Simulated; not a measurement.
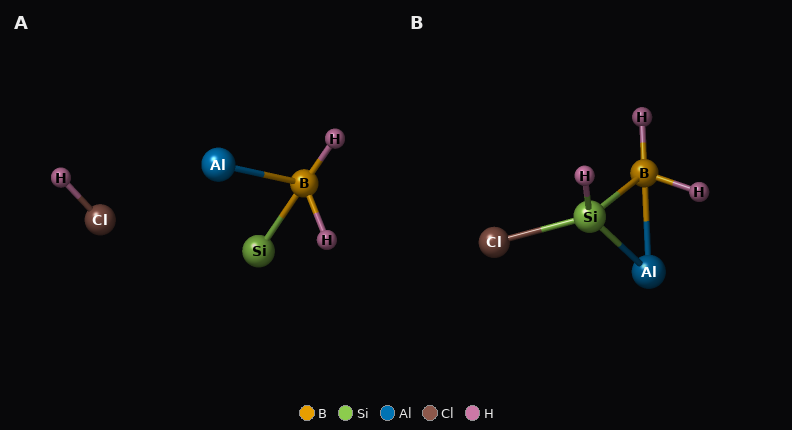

2 stationary structures of one formula. Geometries: PBE0-D4/def2-TZVP. Electronic energies: PBE0-D4/def2-TZVPP, without zero-point energy. No frequency run is at hand to confirm each as a minimum. Each is one conformer, not always the lowest.

> Which is lowest in energy, and by how much?

B is lowest (C1); A lies 158.8 kJ/mol above it (C1).

Give E(B) − E(A) in kJ/mol at these levels too: B3LYP-D4/def2-TZVPP; RHF-CCSD(T) (frozen core)/def2-TZVPP; PBE-D4/def2-TZVPP; r2SCAN-D4/def2-TZVPP; PBE0-D4/def2-TZVP; ωB97M-V/def2-TZVPP; PBE0-D4/def2-TZVPP.

```json
{"level": "B3LYP-D4/def2-TZVPP", "E(B) − E(A) (kJ/mol)": "−145.8"}
{"level": "RHF-CCSD(T) (frozen core)/def2-TZVPP", "E(B) − E(A) (kJ/mol)": "−143.4"}
{"level": "PBE-D4/def2-TZVPP", "E(B) − E(A) (kJ/mol)": "−156.1"}
{"level": "r2SCAN-D4/def2-TZVPP", "E(B) − E(A) (kJ/mol)": "−178.3"}
{"level": "PBE0-D4/def2-TZVP", "E(B) − E(A) (kJ/mol)": "−160.9"}
{"level": "ωB97M-V/def2-TZVPP", "E(B) − E(A) (kJ/mol)": "−135.7"}
{"level": "PBE0-D4/def2-TZVPP", "E(B) − E(A) (kJ/mol)": "−158.8"}
```

Cost: 14 timed runs behind this (inputs of 7 atoms) took 3 to 72 s of wall time each (median 7.3 s), on 2 threads of Arm Neoverse V1. For example: PBE-D4/def2-TZVPP (2 runs), 3 to 3.3 s each; CCSD(T)/def2-TZVPP (2 runs), 59 to 61 s each. Each time covers all that its run computed. The hosts were shared, and the program was a development build.
